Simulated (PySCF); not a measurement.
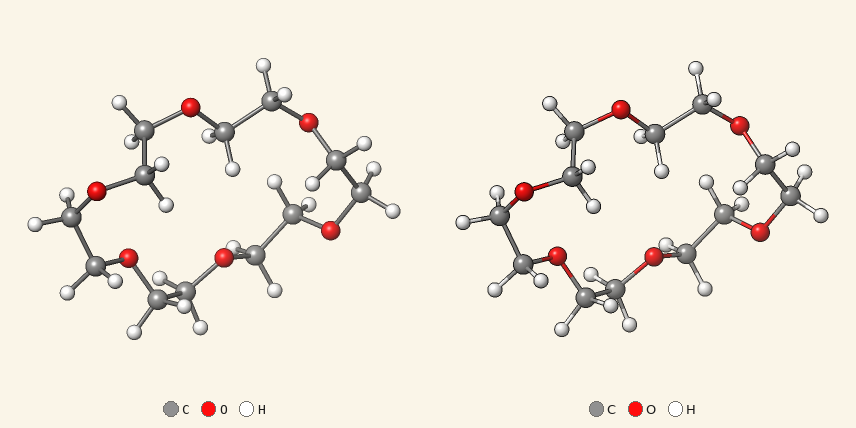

The same structure drawn twice, from different directions.

The geometry was computed by an optimisation with GFN2-xTB. No frequency run is at hand to confirm it as a minimum.

Identify the structure.

It has 42 atoms: 12 carbon, 24 hydrogen and 6 oxygen (C12H24O6). SMILES: `C1COCCOCCOCCOCCOCCO1`. Independent rings (smallest set): 1 of 18 members. Among its groups: ether. This geometry has C1 symmetry.

Time and hardware: the PBE0-D3(BJ)/def2-SVP geometry optimisation behind this (42 atoms in its input) took 4.7 min of wall time on 4 threads of Arm Neoverse V1, with a peak memory of 3.2 GiB. The host was shared, so the time is rough.
